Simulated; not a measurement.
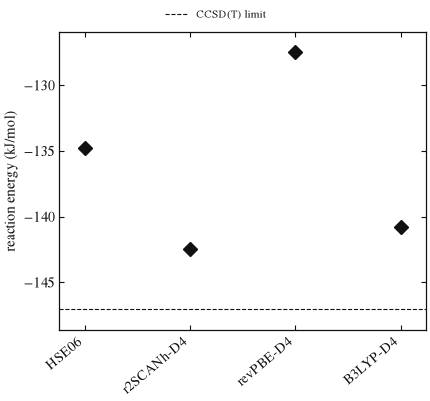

Electronic reaction energy of C₂H₈FNSi (FCNC[SiH3]) + CH₇BOSi (COB[SiH3]) → BSi₂H₇O ([SiH3]BO[SiH3]) + C₃H₈FN (CCNCF) (SMILES in brackets) at several levels (functionals in def2-TZVPP unless a basis is named), isolated molecules at PBE0-D4 triple-zeta geometries, minima by their frequencies, no zero-point or thermal terms. The line is frozen-core CCSD(T) at the basis limit (MP2 extrapolated from triple and quadruple zeta, plus CCSD(T) less MP2 in a smaller set). No dispersion term is added to HSE06.

### What do zero-point energy and temperature add?

Zero-point change 2.5 kJ/mol; at 298.15 K and 1 bar the CCSD(T) limit plus thermal terms gives an enthalpy of reaction of −144.8 and a free energy of −146.1 kJ/mol (harmonic PBE0-D4 modes, ideal gas).

### What range do the values span, the line included?

From −147.1 kJ/mol (CCSD(T) limit) to −127.5 kJ/mol (revPBE-D4).

Caveats: one conformer of each flexible molecule.
